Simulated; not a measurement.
## Electronic structure of AlCl3H4OSi in real space

```xyz
10

Al   -0.0416    0.6193    0.0754
O    -0.8163    0.7508    1.8364
Si   -1.1961   -0.5548    2.9304
H    -1.7689   -1.6060    2.0681
H     0.0368   -0.9633    3.6399
H    -2.1890    0.0263    3.8692
Cl    1.1308   -1.1343    0.3681
Cl   -1.6807    0.4040   -1.2402
Cl    0.9516    2.5014    0.1032
H    -0.6564    1.6373    2.2020
```

Theory: RKS B3LYP-D4/def2-SVP.

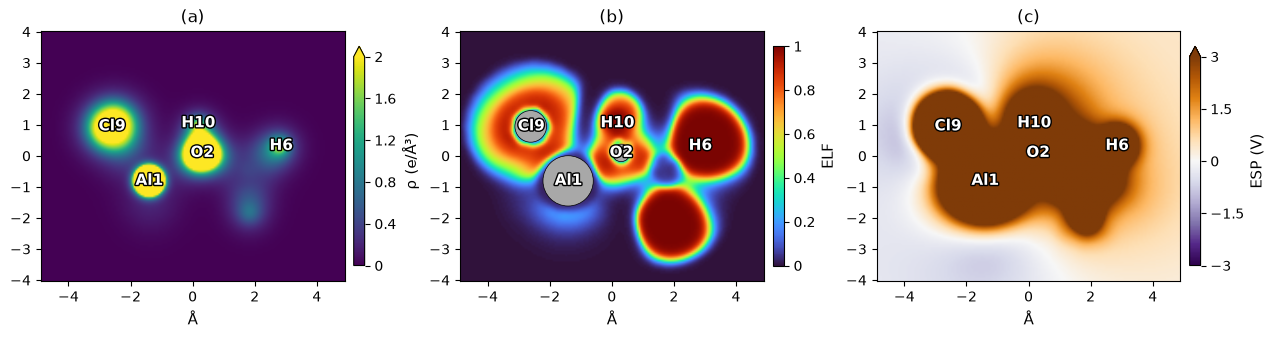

Figure 1. (a) total electron density; (b) ELF; (c) molecular electrostatic potential on the plane of atoms O2, Al1 and Cl9. Grey discs cover the atomic cores in the ELF map.

What do the fields say about this system?

Answer.
- Atoms in the plane: Al, O, H and Cl.
- Al–O (1.93 Å): the density is about 0.49 e/Å³ at the midpoint; the ELF peaks at about 0.90 in the valence shell of O, 0.7 Å from its nucleus, and is about 0.45 at the midpoint.
- Al–Cl (2.13 Å): the density is about 0.67 e/Å³ at the midpoint; the ELF peaks at about 0.90 in the valence shell of Cl, 1.0 Å from its nucleus, and is about 0.85 at the midpoint.
- O–H (0.97 Å): the density is about 3.7 e/Å³ at the midpoint; the ELF climbs to about 1 towards the hydrogen, as it does in any bond to H (a covalent bond by its length).
- The ELF also peaks beside Cl9, away from the bonds: lone-pair regions.
- In this plane, outside the dense part of the molecule, the potential is most negative (−0.8 V) near Cl9.

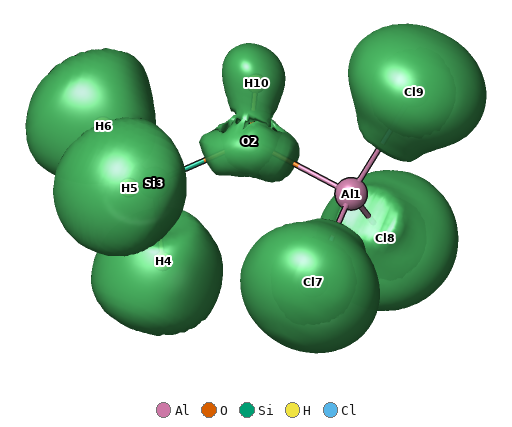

Figure 2. Isosurface of the electron localisation function at 0.8 (green), seen across its widest extent. Only the valence region is drawn (cores and ρ < 0.01 e/Å³ removed).

Describe the localisation domains.

Answer. At this value the surface marks out three regions around hydrogen nuclei, three regions on Cl in which the atom's valence shell and bonds are merged and one joined region spread over several atoms (H, O), in which their bonds and any lone pairs are merged. Along the contacts the grid gives the following. Si–O (1.75 Å): the ELF peaks at about 0.90 between the atoms: a polar covalent bond.

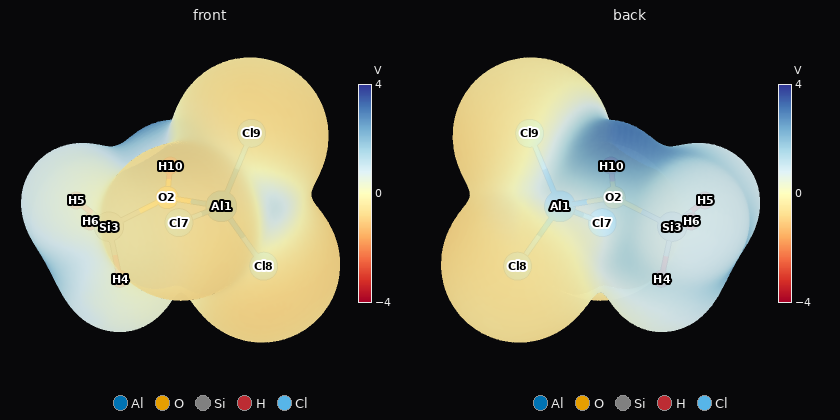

Figure 3. The molecular electrostatic potential painted on the density surface at 0.001 e/bohr³, seen from the front and from behind; red is negative and blue positive.

Which sites attract a positive test charge, and which a negative one?

Answer. A positive charge is drawn to the negative regions and a negative charge to the positive ones. The most negative region (about −0.9 V, or −21 kcal/mol for a unit charge) lies over Cl7 and Cl8, the most positive (about +3.1 V, or +71 kcal/mol for a unit charge) over H10.

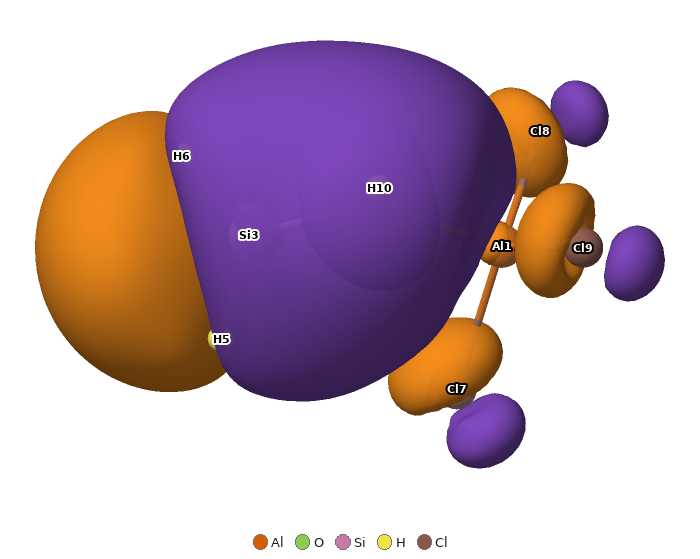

Figure 4. The LUMO at ±0.05 Å⁻³ᐟ² (orange and purple are the two phases), seen from one side.

Describe this orbital and give its energy.

Answer. Its weight (Hirshfeld) is mainly on Si3 (about 50 %), O2 (about 15 %), H10 (about 10 %) and Al1 (about 5 %). Its energy is −1.24 eV.

Run time: a run of the B3LYP-D4/def2-SVP relaxation behind this (10 atoms in its input) took 62 s of wall time on 4 threads of Arm Neoverse V2, with a peak memory of 0.34 GiB. Command: `dft run input.yaml --threads 4 --pin off --max-ram 5120MiB --backend cpu --events-out ev --progress --plain --runs-dir out`. The host was shared with other jobs. The program was a development build.
